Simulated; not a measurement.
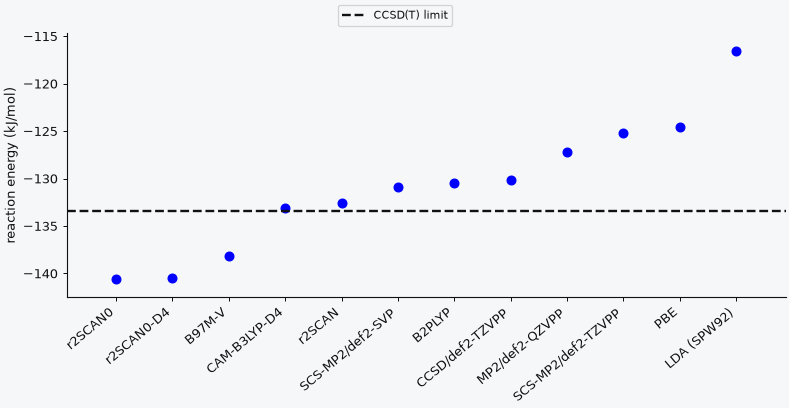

Electronic reaction energy of CdNH₃S ([NH2][Cd][SH]) + HCl (Cl) → CdHSCl ([SH][Cd][Cl]) + NH₃ (N) (SMILES in brackets) at several levels (functionals in def2-TZVPP unless a basis is named), isolated molecules at PBE0-D4 triple-zeta geometries, minima by their frequencies, no zero-point or thermal terms. The line is frozen-core CCSD(T) at the basis limit (MP2 extrapolated from triple and quadruple zeta, plus CCSD(T) less MP2 in a smaller set). B2PLYP holds a correlation term that converges slowly with the basis, so part of the distance to the limit is basis error. No dispersion term is added to r2SCAN0, r2SCAN, B2PLYP and PBE. The distance of SCS-MP2/def2-SVP, CCSD/def2-TZVPP, MP2/def2-QZVPP and SCS-MP2/def2-TZVPP to the limit includes basis error. Core potentials past Kr. The limit lies 8.2 kJ/mol from CCSD(T)/def2-TZVPP, so the line itself is uncertain by a part of that.

What range do the values span, the line included?

Answer. From −140.6 kJ/mol (r2SCAN0) to −116.6 kJ/mol (LDA (SPW92)).

Which level comes closest to the line (CCSD(T) limit), and which misses most?

Answer. Closest CAM-B3LYP-D4 (−133.1 kJ/mol), against −133.5 kJ/mol; farthest LDA (SPW92) (−116.6 kJ/mol).

Note: outer-core shells are correlated without core-valence functions, which makes the correlated values less sure.
